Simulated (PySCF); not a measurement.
C6H14NPSi

Input

```
{"job": {"kind": "nmr", "xc": "PBE0", "basis": "pcSseg-1"}, "charge": 0, "multiplicity": 1}
C     -2.315679    -0.016356    -1.173071
C     -1.330336    -0.079731     0.000211
C     -2.000106    -0.744649     1.207256
C     -0.872338     1.328472     0.371821
N     -0.146346    -0.868594    -0.326591
P      1.017582    -0.259709    -1.449743
C      2.430245    -1.299749    -0.985447
C      2.513595    -0.161913    -0.331308
Si     3.473238     0.800830     0.945382
H     -1.828240     0.433235    -2.036920
H     -2.647767    -1.016656    -1.446229
H     -3.187249     0.578607    -0.911188
H     -2.336540    -1.747891     0.952606
H     -2.860378    -0.164242     1.530295
H     -1.293280    -0.816055     2.030250
H     -0.426190     1.814810    -0.494842
H     -0.125911     1.276236     1.160759
H     -1.714396     1.924372     0.714243
H     -0.409919    -1.826712    -0.539514
H      2.908100    -2.241599    -1.149557
H      4.702091     1.278330     0.308123
H      3.780978    -0.093384     2.064940
H      2.664095     1.929332     1.410064
```

Command:

```sh
OMP_NUM_THREADS=1 python probes_run.py task.json out
```

Geometry: GFN2-xTB.

These are results of PBE0/pcSseg-1, SCF density, gas phase, non-relativistic (PySCF 2.14.0), not measurements.

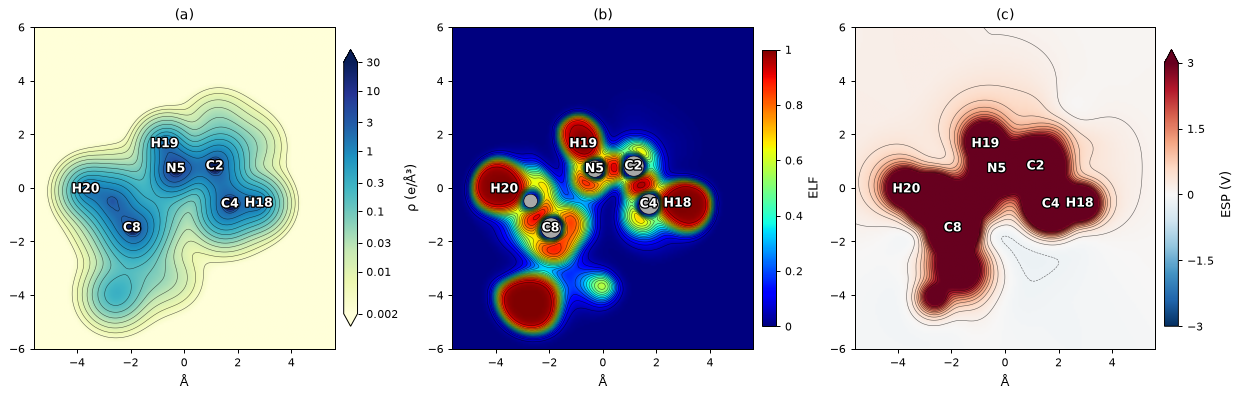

Figure 1. (a) total electron density; (b) electron localisation function; (c) molecular electrostatic potential on the plane of atoms C2, N5 and H19. Grey discs cover the atomic cores in the ELF map.

**Read the bonding off the picture.**

- Atoms in the plane: C, N and H.
- C–N (1.46 Å): ρ at the midpoint is about 1.9 e/Å³; the ELF peaks at about 0.90 between the atoms (localised, covalent bonding).
- N–H (1.02 Å): ρ at the midpoint is about 2.8 e/Å³; the ELF climbs to about 1 towards the hydrogen, as it does in any bond to H: an ordinary covalent bond to hydrogen.
- The potential has no marked negative region in this plane.

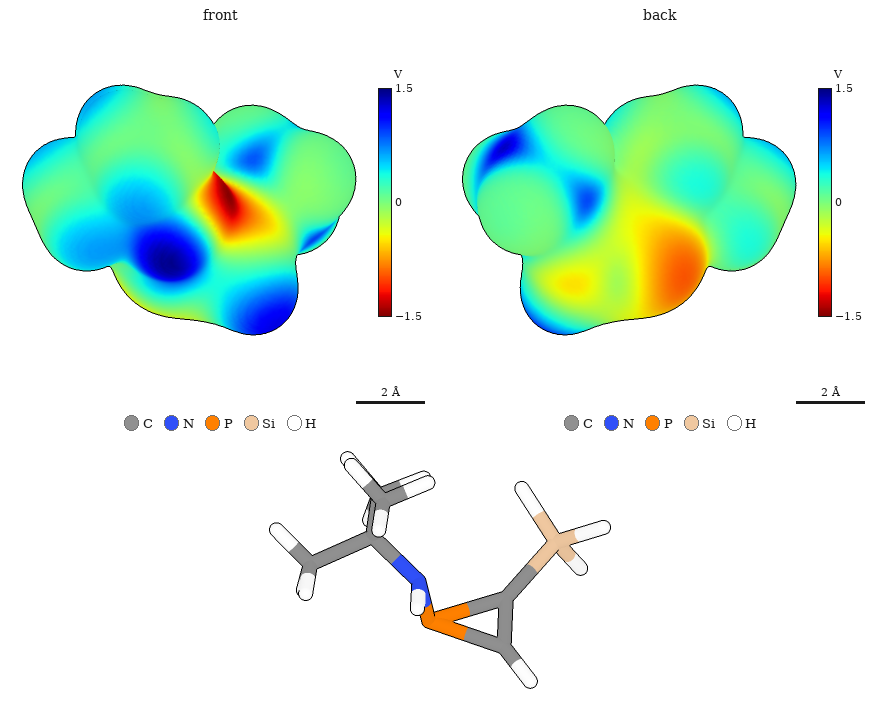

Figure 2. The electrostatic potential painted on the density surface at 0.002 e/bohr³, seen from the front and from behind; the colour scale runs from red (negative) to blue (positive). The bare structure is drawn below in the same view.

**Where is the surface potential most negative and most positive?**

The most negative region (about −1.4 V) lies over N5, the most positive (about +1.4 V) over H19. N5 is a likely acceptor of a hydrogen bond.

**How polar is the molecule by this calculation?**

Its dipole moment is 1.11 D.

Cost: the PBE0/pcSseg-1 NMR shielding run behind this (23 atoms in its input) took 65 s of wall time on one thread of Arm Neoverse V1, with a peak memory of 1 GiB. The host was shared, so the time is rough.
